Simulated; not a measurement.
**Molecular dynamics of GaH₃Cl₂O (part 1 of 3)**

GaH₃Cl₂O, computed with RKS PBE/def2-SVP.

It belongs to a series of runs on one base structure; here: dynamics from the highest image of the converged band. Figures and captions count atoms from 1; the log counts them from 0 in places.

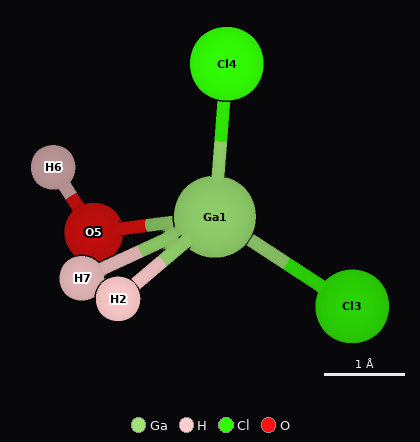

*The starting structure (ball-and-stick view, seen at a tilt; atoms are numbered from 1 in the order of the input). Sticks mark near contacts.*

## The input
```yaml
crystal:
  periodic: [false, false, false]
  atoms:
    - { symbol: Ga, position_ang: [0.058448, -0.304984, -0.152156] }
    - { symbol: H, position_ang: [0.015296, -0.083993, 1.671516] }
    - { symbol: Cl, position_ang: [1.880747, 0.460261, -0.992355] }
    - { symbol: Cl, position_ang: [-1.871481, 0.154391, -0.999591] }
    - { symbol: O, position_ang: [0.178191, -2.071017, 0.635215] }
    - { symbol: H, position_ang: [-0.611398, -2.633564, 0.495014] }
    - { symbol: H, position_ang: [0.022597, -1.068896, 1.539956] }
basis:
  gaussian: { orbitals: def2-SVP }
hamiltonian:
  xc: pbe
md:
  timestep: 0.5
  n_steps: 200
  ensemble: nve
  temperature: 300.0
  initial_velocities: maxwell_boltzmann
  seed: 10891
```

Hardware: 2 threads of Arm Neoverse N1, 24 GiB of memory available, shared host.

Command:
```bash
dft run input.yaml --threads 2 --pin off --max-ram 3072MiB --backend cpu --events-out ev --progress --plain --runs-dir out
```

## What the program printed
```
Engine: dft, aarch64-unknown-linux-gnu
Functional definition: PBE
  parameter kappa = 0.804
  parameter beta = 0.06672455060314922
  exchange = pbe_x(kappa = kappa, mu = beta*pi^2/3)
  correlation = pbe_c(beta = beta)
1062 factors; their error is unknown
mean field evaluation 1: about -79478.4894 eV, gradient 6.2e1 eV
mean field evaluation 2: about -79419.9490 eV, gradient 1.7e2 eV
mean field evaluation 4: about -79484.4644 eV, gradient 1.6e1 eV
mean field evaluation 8: about -79484.9020 eV, gradient 1.7e-1 eV
mean field evaluation 16: about -79484.8482 eV, gradient 1.1e-4 eV
mean field -79484.84819454 eV, -2921.0142943842 hartree, gradient 4.8e-5 eV, S^2 0.000000; 0 other end points of the search recorded, 0 dependent functions left out
the calculation of the forces begins
reference -79484.84823089 eV, -2921.0142957199 hartree; 38, 38 occupied and 59, 59 virtual orbitals, 1062 factors
md step     0: t =     0.00 fs  T =   300.0 K  F+E_penalty+E_count = -79484.84819454 eV  E_kin = 0.193890 eV  conserved = -79484.65430454 eV  (27 SCF iters)
these checks for a lower state are left out or cut short: starts, cluster_reference, orbital_swaps, neighbouring_geometries, increment
1062 factors; their error is unknown
mean field -79484.84617791 eV, -2921.0142202744 hartree, gradient 5.7e-6 eV, S^2 0.000000; 0 other end points of the search recorded, 0 dependent functions left out
the calculation of the forces begins
reference -79484.84621427 eV, -2921.0142216106 hartree; 38, 38 occupied and 59, 59 virtual orbitals, 1062 factors
md step     1: t =     0.50 fs  T =   296.9 K  F+E_penalty+E_count = -79484.84617791 eV  E_kin = 0.191916 eV  conserved = -79484.65426215 eV  (31 SCF iters)
[... from here on the SCF iterations and repeated set-up lines of each step are left out, up to the last step ...]
md step     2: t =     1.00 fs  T =   288.7 K  F+E_penalty+E_count = -79484.84072997 eV  E_kin = 0.186562 eV  conserved = -79484.65416791 eV  (31 SCF iters)
md step     3: t =     1.50 fs  T =   277.3 K  F+E_penalty+E_count = -79484.83330531 eV  E_kin = 0.179243 eV  conserved = -79484.65406195 eV  (31 SCF iters)
md step     4: t =     2.00 fs  T =   265.5 K  F+E_penalty+E_count = -79484.82556506 eV  E_kin = 0.171584 eV  conserved = -79484.65398072 eV  (31 SCF iters)
md step     5: t =     2.50 fs  T =   255.1 K  F+E_penalty+E_count = -79484.81879665 eV  E_kin = 0.164850 eV  conserved = -79484.65394683 eV  (31 SCF iters)
md step     6: t =     3.00 fs  T =   246.9 K  F+E_penalty+E_count = -79484.81354243 eV  E_kin = 0.159576 eV  conserved = -79484.65396615 eV  (31 SCF iters)
md step     7: t =     3.50 fs  T =   240.6 K  F+E_penalty+E_count = -79484.80950819 eV  E_kin = 0.155482 eV  conserved = -79484.65402627 eV  (31 SCF iters)
md step     8: t =     4.00 fs  T =   234.7 K  F+E_penalty+E_count = -79484.80576601 eV  E_kin = 0.151667 eV  conserved = -79484.65409864 eV  (31 SCF iters)
md step     9: t =     4.50 fs  T =   227.5 K  F+E_penalty+E_count = -79484.80120925 eV  E_kin = 0.147063 eV  conserved = -79484.65414633 eV  (31 SCF iters)
md step    10: t =     5.00 fs  T =   218.2 K  F+E_penalty+E_count = -79484.79513553 eV  E_kin = 0.140998 eV  conserved = -79484.65413722 eV  (31 SCF iters)
md step    11: t =     5.50 fs  T =   206.8 K  F+E_penalty+E_count = -79484.78773413 eV  E_kin = 0.133671 eV  conserved = -79484.65406311 eV  (31 SCF iters)
md step    12: t =     6.00 fs  T =   195.3 K  F+E_penalty+E_count = -79484.78018968 eV  E_kin = 0.126237 eV  conserved = -79484.65395277 eV  (31 SCF iters)
md step    13: t =     6.50 fs  T =   186.2 K  F+E_penalty+E_count = -79484.77422079 eV  E_kin = 0.120357 eV  conserved = -79484.65386411 eV  (31 SCF iters)
md step    14: t =     7.00 fs  T =   181.6 K  F+E_penalty+E_count = -79484.77119106 eV  E_kin = 0.117339 eV  conserved = -79484.65385157 eV  (32 SCF iters)
md step    15: t =     7.50 fs  T =   181.6 K  F+E_penalty+E_count = -79484.77128819 eV  E_kin = 0.117359 eV  conserved = -79484.65392874 eV  (32 SCF iters)
md step    16: t =     8.00 fs  T =   184.5 K  F+E_penalty+E_count = -79484.77332075 eV  E_kin = 0.119263 eV  conserved = -79484.65405785 eV  (32 SCF iters)
md step    17: t =     8.50 fs  T =   187.4 K  F+E_penalty+E_count = -79484.77528708 eV  E_kin = 0.121112 eV  conserved = -79484.65417536 eV  (28 SCF iters)
md step    18: t =     9.00 fs  T =   187.4 K  F+E_penalty+E_count = -79484.77533961 eV  E_kin = 0.121108 eV  conserved = -79484.65423150 eV  (31 SCF iters)
md step    19: t =     9.50 fs  T =   183.1 K  F+E_penalty+E_count = -79484.77255871 eV  E_kin = 0.118345 eV  conserved = -79484.65421374 eV  (31 SCF iters)
md step    20: t =    10.00 fs  T =   174.9 K  F+E_penalty+E_count = -79484.76717699 eV  E_kin = 0.113035 eV  conserved = -79484.65414206 eV  (31 SCF iters)
md step    21: t =    10.50 fs  T =   164.4 K  F+E_penalty+E_count = -79484.76028261 eV  E_kin = 0.106229 eV  conserved = -79484.65405357 eV  (31 SCF iters)
md step    22: t =    11.00 fs  T =   153.6 K  F+E_penalty+E_count = -79484.75324939 eV  E_kin = 0.099266 eV  conserved = -79484.65398379 eV  (31 SCF iters)
md step    23: t =    11.50 fs  T =   144.2 K  F+E_penalty+E_count = -79484.74717152 eV  E_kin = 0.093215 eV  conserved = -79484.65395669 eV  (31 SCF iters)
md step    24: t =    12.00 fs  T =   136.9 K  F+E_penalty+E_count = -79484.74248058 eV  E_kin = 0.088501 eV  conserved = -79484.65397917 eV  (30 SCF iters)
md step    25: t =    12.50 fs  T =   131.2 K  F+E_penalty+E_count = -79484.73883172 eV  E_kin = 0.084791 eV  conserved = -79484.65404075 eV  (31 SCF iters)
md step    26: t =    13.00 fs  T =   125.6 K  F+E_penalty+E_count = -79484.73527580 eV  E_kin = 0.081161 eV  conserved = -79484.65411461 eV  (31 SCF iters)
md step    27: t =    13.50 fs  T =   118.4 K  F+E_penalty+E_count = -79484.73068719 eV  E_kin = 0.076523 eV  conserved = -79484.65416452 eV  (31 SCF iters)
md step    28: t =    14.00 fs  T =   108.6 K  F+E_penalty+E_count = -79484.72433587 eV  E_kin = 0.070179 eV  conserved = -79484.65415709 eV  (31 SCF iters)
md step    29: t =    14.50 fs  T =    96.4 K  F+E_penalty+E_count = -79484.71639439 eV  E_kin = 0.062314 eV  conserved = -79484.65408083 eV  (31 SCF iters)
md step    30: t =    15.00 fs  T =    83.8 K  F+E_penalty+E_count = -79484.70809230 eV  E_kin = 0.054132 eV  conserved = -79484.65396070 eV  (31 SCF iters)
md step    31: t =    15.50 fs  T =    73.4 K  F+E_penalty+E_count = -79484.70131165 eV  E_kin = 0.047458 eV  conserved = -79484.65385325 eV  (31 SCF iters)
md step    32: t =    16.00 fs  T =    67.9 K  F+E_penalty+E_count = -79484.69771514 eV  E_kin = 0.043899 eV  conserved = -79484.65381639 eV  (32 SCF iters)
md step    33: t =    16.50 fs  T =    68.1 K  F+E_penalty+E_count = -79484.69787060 eV  E_kin = 0.044000 eV  conserved = -79484.65387040 eV  (32 SCF iters)
md step    34: t =    17.00 fs  T =    72.7 K  F+E_penalty+E_count = -79484.70094455 eV  E_kin = 0.046961 eV  conserved = -79484.65398373 eV  (31 SCF iters)
md step    35: t =    17.50 fs  T =    79.0 K  F+E_penalty+E_count = -79484.70518207 eV  E_kin = 0.051088 eV  conserved = -79484.65409390 eV  (31 SCF iters)
md step    36: t =    18.00 fs  T =    84.6 K  F+E_penalty+E_count = -79484.70885167 eV  E_kin = 0.054703 eV  conserved = -79484.65414825 eV  (28 SCF iters)
md step    37: t =    18.50 fs  T =    88.1 K  F+E_penalty+E_count = -79484.71106219 eV  E_kin = 0.056933 eV  conserved = -79484.65412944 eV  (31 SCF iters)
md step    38: t =    19.00 fs  T =    89.7 K  F+E_penalty+E_count = -79484.71205386 eV  E_kin = 0.057999 eV  conserved = -79484.65405515 eV  (31 SCF iters)
md step    39: t =    19.50 fs  T =    91.3 K  F+E_penalty+E_count = -79484.71294710 eV  E_kin = 0.058986 eV  conserved = -79484.65396121 eV  (31 SCF iters)
md step    40: t =    20.00 fs  T =    94.9 K  F+E_penalty+E_count = -79484.71519241 eV  E_kin = 0.061309 eV  conserved = -79484.65388366 eV  (31 SCF iters)
md step    41: t =    20.50 fs  T =   102.4 K  F+E_penalty+E_count = -79484.72000118 eV  E_kin = 0.066155 eV  conserved = -79484.65384649 eV  (31 SCF iters)
md step    42: t =    21.00 fs  T =   114.6 K  F+E_penalty+E_count = -79484.72795401 eV  E_kin = 0.074096 eV  conserved = -79484.65385789 eV  (31 SCF iters)
md step    43: t =    21.50 fs  T =   131.5 K  F+E_penalty+E_count = -79484.73887401 eV  E_kin = 0.084966 eV  conserved = -79484.65390779 eV  (31 SCF iters)
md step    44: t =    22.00 fs  T =   151.7 K  F+E_penalty+E_count = -79484.75199105 eV  E_kin = 0.098021 eV  conserved = -79484.65396961 eV  (30 SCF iters)
md step    45: t =    22.50 fs  T =   173.8 K  F+E_penalty+E_count = -79484.76636464 eV  E_kin = 0.112358 eV  conserved = -79484.65400704 eV  (31 SCF iters)
md step    46: t =    23.00 fs  T =   197.2 K  F+E_penalty+E_count = -79484.78145823 eV  E_kin = 0.127472 eV  conserved = -79484.65398650 eV  (30 SCF iters)
md step    47: t =    23.50 fs  T =   222.4 K  F+E_penalty+E_count = -79484.79765710 eV  E_kin = 0.143761 eV  conserved = -79484.65389566 eV  (29 SCF iters)
md step    48: t =    24.00 fs  T =   251.7 K  F+E_penalty+E_count = -79484.81644016 eV  E_kin = 0.162679 eV  conserved = -79484.65376119 eV  (30 SCF iters)
md step    49: t =    24.50 fs  T =   288.3 K  F+E_penalty+E_count = -79484.83996206 eV  E_kin = 0.186314 eV  conserved = -79484.65364788 eV  (30 SCF iters)
md step    50: t =    25.00 fs  T =   334.9 K  F+E_penalty+E_count = -79484.87007013 eV  E_kin = 0.216435 eV  conserved = -79484.65363474 eV  (30 SCF iters)
md step    51: t =    25.50 fs  T =   392.0 K  F+E_penalty+E_count = -79484.90713475 eV  E_kin = 0.253354 eV  conserved = -79484.65378080 eV  (30 SCF iters)
md step    52: t =    26.00 fs  T =   456.6 K  F+E_penalty+E_count = -79484.94921785 eV  E_kin = 0.295113 eV  conserved = -79484.65410531 eV  (30 SCF iters)
md step    53: t =    26.50 fs  T =   521.9 K  F+E_penalty+E_count = -79484.99187385 eV  E_kin = 0.337280 eV  conserved = -79484.65459384 eV  (30 SCF iters)
md step    54: t =    27.00 fs  T =   577.7 K  F+E_penalty+E_count = -79485.02853426 eV  E_kin = 0.373340 eV  conserved = -79484.65519469 eV  (30 SCF iters)
md step    55: t =    27.50 fs  T =   612.4 K  F+E_penalty+E_count = -79485.05154386 eV  E_kin = 0.395778 eV  conserved = -79484.65576609 eV  (27 SCF iters)
md step    56: t =    28.00 fs  T =   616.7 K  F+E_penalty+E_count = -79485.05454633 eV  E_kin = 0.398546 eV  conserved = -79484.65600060 eV  (28 SCF iters)
md step    57: t =    28.50 fs  T =   590.4 K  F+E_penalty+E_count = -79485.03704794 eV  E_kin = 0.381556 eV  conserved = -79484.65549201 eV  (27 SCF iters)
md step    58: t =    29.00 fs  T =   550.3 K  F+E_penalty+E_count = -79485.00977903 eV  E_kin = 0.355637 eV  conserved = -79484.65414184 eV  (28 SCF iters)
md step    59: t =    29.50 fs  T =   529.5 K  F+E_penalty+E_count = -79484.99490972 eV  E_kin = 0.342231 eV  conserved = -79484.65267872 eV  (28 SCF iters)
md step    60: t =    30.00 fs  T =   560.6 K  F+E_penalty+E_count = -79485.01464831 eV  E_kin = 0.362288 eV  conserved = -79484.65236064 eV  (27 SCF iters)
md step    61: t =    30.50 fs  T =   649.5 K  F+E_penalty+E_count = -79485.07344985 eV  E_kin = 0.419803 eV  conserved = -79484.65364643 eV  (28 SCF iters)
md step    62: t =    31.00 fs  T =   768.0 K  F+E_penalty+E_count = -79485.15194159 eV  E_kin = 0.496371 eV  conserved = -79484.65557081 eV  (27 SCF iters)
md step    63: t =    31.50 fs  T =   872.3 K  F+E_penalty+E_count = -79485.22062516 eV  E_kin = 0.563787 eV  conserved = -79484.65683831 eV  (28 SCF iters)
md step    64: t =    32.00 fs  T =   931.2 K  F+E_penalty+E_count = -79485.25882738 eV  E_kin = 0.601859 eV  conserved = -79484.65696797 eV  (28 SCF iters)
md step    65: t =    32.50 fs  T =   938.4 K  F+E_penalty+E_count = -79485.26273478 eV  E_kin = 0.606478 eV  conserved = -79484.65625718 eV  (28 SCF iters)
md step    66: t =    33.00 fs  T =   907.7 K  F+E_penalty+E_count = -79485.24184068 eV  E_kin = 0.586618 eV  conserved = -79484.65522317 eV  (25 SCF iters)
md step    67: t =    33.50 fs  T =   862.1 K  F+E_penalty+E_count = -79485.21140128 eV  E_kin = 0.557145 eV  conserved = -79484.65425581 eV  (25 SCF iters)
md step    68: t =    34.00 fs  T =   824.2 K  F+E_penalty+E_count = -79485.18625288 eV  E_kin = 0.532692 eV  conserved = -79484.65356128 eV  (25 SCF iters)
md step    69: t =    34.50 fs  T =   810.9 K  F+E_penalty+E_count = -79485.17730693 eV  E_kin = 0.524100 eV  conserved = -79484.65320677 eV  (26 SCF iters)
md step    70: t =    35.00 fs  T =   831.0 K  F+E_penalty+E_count = -79485.19023883 eV  E_kin = 0.537056 eV  conserved = -79484.65318308 eV  (25 SCF iters)
md step    71: t =    35.50 fs  T =   885.0 K  F+E_penalty+E_count = -79485.22546130 eV  E_kin = 0.571996 eV  conserved = -79484.65346577 eV  (25 SCF iters)
md step    72: t =    36.00 fs  T =   966.1 K  F+E_penalty+E_count = -79485.27846373 eV  E_kin = 0.624407 eV  conserved = -79484.65405706 eV  (26 SCF iters)
md step    73: t =    36.50 fs  T =  1059.8 K  F+E_penalty+E_count = -79485.33991565 eV  E_kin = 0.684942 eV  conserved = -79484.65497332 eV  (26 SCF iters)
md step    74: t =    37.00 fs  T =  1144.4 K  F+E_penalty+E_count = -79485.39576569 eV  E_kin = 0.739619 eV  conserved = -79484.65614718 eV  (25 SCF iters)
md step    75: t =    37.50 fs  T =  1193.9 K  F+E_penalty+E_count = -79485.42884118 eV  E_kin = 0.771596 eV  conserved = -79484.65724492 eV  (25 SCF iters)
md step    76: t =    38.00 fs  T =  1186.7 K  F+E_penalty+E_count = -79485.42450889 eV  E_kin = 0.766970 eV  conserved = -79484.65753916 eV  (26 SCF iters)
md step    77: t =    38.50 fs  T =  1122.3 K  F+E_penalty+E_count = -79485.38161279 eV  E_kin = 0.725371 eV  conserved = -79484.65624189 eV  (25 SCF iters)
md step    78: t =    39.00 fs  T =  1035.4 K  F+E_penalty+E_count = -79485.32277137 eV  E_kin = 0.669158 eV  conserved = -79484.65361378 eV  (25 SCF iters)
md step    79: t =    39.50 fs  T =   985.0 K  F+E_penalty+E_count = -79485.28833643 eV  E_kin = 0.636635 eV  conserved = -79484.65170154 eV  (25 SCF iters)
md step    80: t =    40.00 fs  T =  1011.6 K  F+E_penalty+E_count = -79485.30627743 eV  E_kin = 0.653770 eV  conserved = -79484.65250767 eV  (25 SCF iters)
md step    81: t =    40.50 fs  T =  1097.6 K  F+E_penalty+E_count = -79485.36467160 eV  E_kin = 0.709390 eV  conserved = -79484.65528117 eV  (24 SCF iters)
md step    82: t =    41.00 fs  T =  1183.1 K  F+E_penalty+E_count = -79485.42215854 eV  E_kin = 0.764663 eV  conserved = -79484.65749602 eV  (25 SCF iters)
md step    83: t =    41.50 fs  T =  1216.0 K  F+E_penalty+E_count = -79485.44370380 eV  E_kin = 0.785892 eV  conserved = -79484.65781229 eV  (25 SCF iters)
md step    84: t =    42.00 fs  T =  1183.6 K  F+E_penalty+E_count = -79485.42161153 eV  E_kin = 0.764935 eV  conserved = -79484.65667643 eV  (25 SCF iters)
md step    85: t =    42.50 fs  T =  1107.5 K  F+E_penalty+E_count = -79485.37087771 eV  E_kin = 0.715761 eV  conserved = -79484.65511694 eV  (24 SCF iters)
md step    86: t =    43.00 fs  T =  1022.0 K  F+E_penalty+E_count = -79485.31438264 eV  E_kin = 0.660519 eV  conserved = -79484.65386316 eV  (27 SCF iters)
md step    87: t =    43.50 fs  T =   956.5 K  F+E_penalty+E_count = -79485.27139465 eV  E_kin = 0.618218 eV  conserved = -79484.65317706 eV  (27 SCF iters)
md step    88: t =    44.00 fs  T =   928.2 K  F+E_penalty+E_count = -79485.25287899 eV  E_kin = 0.599871 eV  conserved = -79484.65300834 eV  (28 SCF iters)
md step    89: t =    44.50 fs  T =   941.5 K  F+E_penalty+E_count = -79485.26170922 eV  E_kin = 0.608493 eV  conserved = -79484.65321597 eV  (27 SCF iters)
md step    90: t =    45.00 fs  T =   991.6 K  F+E_penalty+E_count = -79485.29457238 eV  E_kin = 0.640851 eV  conserved = -79484.65372143 eV  (26 SCF iters)
md step    91: t =    45.50 fs  T =  1065.6 K  F+E_penalty+E_count = -79485.34324425 eV  E_kin = 0.688711 eV  conserved = -79484.65453349 eV  (27 SCF iters)
md step    92: t =    46.00 fs  T =  1143.7 K  F+E_penalty+E_count = -79485.39481083 eV  E_kin = 0.739169 eV  conserved = -79484.65564134 eV  (27 SCF iters)
md step    93: t =    46.50 fs  T =  1200.0 K  F+E_penalty+E_count = -79485.43240962 eV  E_kin = 0.775590 eV  conserved = -79484.65681965 eV  (27 SCF iters)
md step    94: t =    47.00 fs  T =  1209.9 K  F+E_penalty+E_count = -79485.43937642 eV  E_kin = 0.781939 eV  conserved = -79484.65743697 eV  (27 SCF iters)
md step    95: t =    47.50 fs  T =  1164.1 K  F+E_penalty+E_count = -79485.40900763 eV  E_kin = 0.752360 eV  conserved = -79484.65664715 eV  (27 SCF iters)
md step    96: t =    48.00 fs  T =  1085.9 K  F+E_penalty+E_count = -79485.35618316 eV  E_kin = 0.701836 eV  conserved = -79484.65434754 eV  (27 SCF iters)
md step    97: t =    48.50 fs  T =  1028.3 K  F+E_penalty+E_count = -79485.31675345 eV  E_kin = 0.664566 eV  conserved = -79484.65218787 eV  (28 SCF iters)
md step    98: t =    49.00 fs  T =  1037.0 K  F+E_penalty+E_count = -79485.32259564 eV  E_kin = 0.670219 eV  conserved = -79484.65237713 eV  (26 SCF iters)
md step    99: t =    49.50 fs  T =  1108.0 K  F+E_penalty+E_count = -79485.37090483 eV  E_kin = 0.716104 eV  conserved = -79484.65480046 eV  (25 SCF iters)
md step   100: t =    50.00 fs  T =  1189.6 K  F+E_penalty+E_count = -79485.42591470 eV  E_kin = 0.768825 eV  conserved = -79484.65709013 eV  (25 SCF iters)
md step   101: t =    50.50 fs  T =  1229.2 K  F+E_penalty+E_count = -79485.45201407 eV  E_kin = 0.794416 eV  conserved = -79484.65759800 eV  (25 SCF iters)
md step   102: t =    51.00 fs  T =  1210.1 K  F+E_penalty+E_count = -79485.43868850 eV  E_kin = 0.782102 eV  conserved = -79484.65658672 eV  (25 SCF iters)
md step   103: t =    51.50 fs  T =  1150.5 K  F+E_penalty+E_count = -79485.39868594 eV  E_kin = 0.743551 eV  conserved = -79484.65513532 eV  (25 SCF iters)
md step   104: t =    52.00 fs  T =  1081.3 K  F+E_penalty+E_count = -79485.35284372 eV  E_kin = 0.698814 eV  conserved = -79484.65402943 eV  (25 SCF iters)
md step   105: t =    52.50 fs  T =  1028.1 K  F+E_penalty+E_count = -79485.31793563 eV  E_kin = 0.664456 eV  conserved = -79484.65347913 eV  (24 SCF iters)
md step   106: t =    53.00 fs  T =  1004.7 K  F+E_penalty+E_count = -79485.30271214 eV  E_kin = 0.649363 eV  conserved = -79484.65334908 eV  (26 SCF iters)
md step   107: t =    53.50 fs  T =  1014.8 K  F+E_penalty+E_count = -79485.30934492 eV  E_kin = 0.655874 eV  conserved = -79484.65347129 eV  (26 SCF iters)
```

Timing: the PBE/def2-SVP dynamics run behind this (7 atoms in its input) needed 8.2 min on 2 threads of Arm Neoverse N1. The machine was shared with other jobs. The program was a development build.
